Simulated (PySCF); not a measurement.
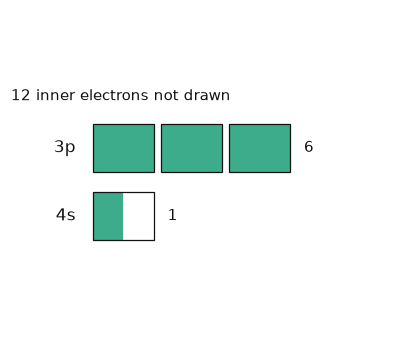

Fig. 1: The outer shells of the nominal configuration: a box for each of the 2l + 1 orbitals, shaded by the share of the shell that is filled, with the electron count at the right.

## Atomic calculation, with input and output: K

- system: K, configuration 1s2 2s2 2p6 3s2 3p6 4s1, multiplicity 2.
- method: unrestricted wB97X, def2-QZVPPD, non-relativistic, point nucleus (PySCF)

## Input
```python
from pyscf import gto, scf, dft, mp, cc
import basis_set_exchange as bse
mol = gto.M(atom="K 0 0 0", charge=0, spin=1, symmetry="D2h",
            basis=gto.basis.parse(bse.get_basis("def2-QZVPPD", elements=["K"], fmt="nwchem", header=False)))
mf = dft.UKS(mol, xc="WB97X")
mf.irrep_nelec = {'Ag': (4, 3), 'B1u': (2, 2), 'B2u': (2, 2), 'B3u': (2, 2)}
mf.kernel()
```

The script is an equivalent of what the driver set up; the driver started from orbitals of its own, so the log can be shorter than this script's would be, and it computed the properties (radii, ⟨L²⟩, response) afterwards. It held the occupations shell by shell, which the script's counts by irreducible representation don't always enforce.

The run was one of a batch that the task file lists, launched with:
```bash
OMP_NUM_THREADS=1 python <driver script> TASK.json OUT
```

## The program's output (extracts)
```
damping factor = 0
level_shift factor = 0
DIIS = <class 'pyscf.scf.diis.CDIIS'>
diis_start_cycle = 1
diis_space = 10
diis_damp = 0
SCF conv_tol = 1e-09
SCF conv_tol_grad = None
number electrons alpha = 10  beta = 9
XC functionals = WB97X
    J.-D. Chai and M. Head-Gordon.,  J. Chem. Phys. 128, 084106 (2008)
cycle= 1 E= -599.915068865568  delta_E= -0.0036  |g|= 0.0104  |ddm|= 0.163
cycle= 2 E= -599.915121035712  delta_E= -5.22e-05  |g|= 0.0019  |ddm|= 0.0331
cycle= 3 E= -599.915131502127  delta_E= -1.05e-05  |g|= 0.00085  |ddm|= 0.018
cycle= 4 E= -599.915134307019  delta_E= -2.8e-06  |g|= 0.000321  |ddm|= 0.00929
cycle= 5 E= -599.915134827816  delta_E= -5.21e-07  |g|= 5.76e-05  |ddm|= 0.0048
cycle= 6 E= -599.915134851446  delta_E= -2.36e-08  |g|= 1.11e-05  |ddm|= 0.0018
cycle= 7 E= -599.915134852466  delta_E= -1.02e-09  |g|= 1.59e-06  |ddm|= 0.000655
cycle= 8 E= -599.91513485248  delta_E= -1.39e-11  |g|= 1.37e-07  |ddm|= 9.06e-05
converged SCF energy = -599.91513485248  <S^2> = 0.7504456  2S+1 = 2.0004456
```

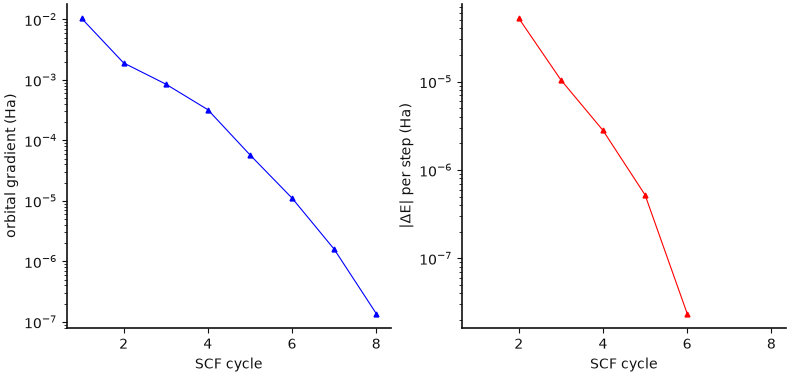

Fig. 2: Convergence: orbital gradient and change of the energy from step to step (the smallest changes aren't drawn) against the SCF cycle. The residual falls at every step. It goes from 0.010 to 1.4×10⁻⁷ in 8 steps.

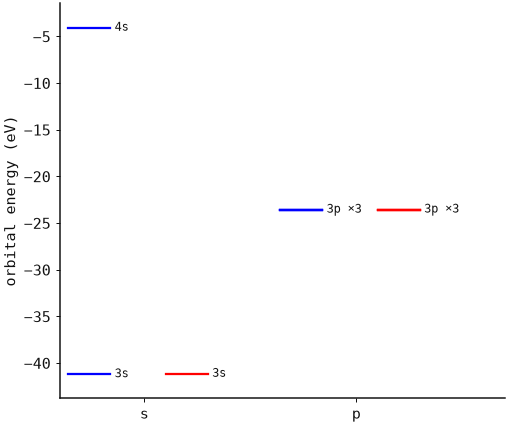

Fig. 3: Orbital energies of the mean field, from the top down to −41.2 eV, by angular momentum, α spin at the left of each column and β at the right; ×n counts the orbitals under one label. The highest filled orbital is 4s α at −4.06 eV, the lowest empty one p α at 0.369 eV.

## Results in brief

```tsv
quantity	value
outcome	converged
total energy	−599.915135 hartree
kinetic energy	598.731560 hartree
⟨S²⟩	0.750
SCF iterations	8
hardware	1 CPU thread, shared host
CPU time	1.3 s (integrals apart)
```
